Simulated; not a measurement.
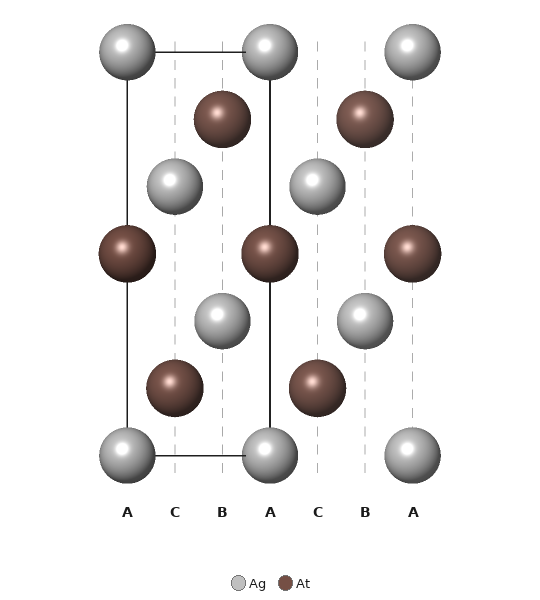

Projection along an edge of the hexagonal mesh, stacking direction [111] upwards. The dashed lines mark the three columns A (0, 0), B (1/3, 2/3) and C (2/3, 1/3). The box is the hexagonal cell of the face-centred cubic lattice. The sequence starts with the first layer at or above the cell's origin.

System AgAt; source of the atomic positions: the input geometry of an electronic-structure calculation (not necessarily at equilibrium); the starting structure was generated, so it need not be a known form of this composition.

List the layers of one repeat.

Answer. Ag(A) – At(C) – Ag(B) – At(A) – Ag(C) – At(B) (six layers in 11.23 Å).

Cost: the PBE single point behind this (2 atoms in its input) took 7 s of wall time on 2 threads (processor not recorded). The program was a development build.
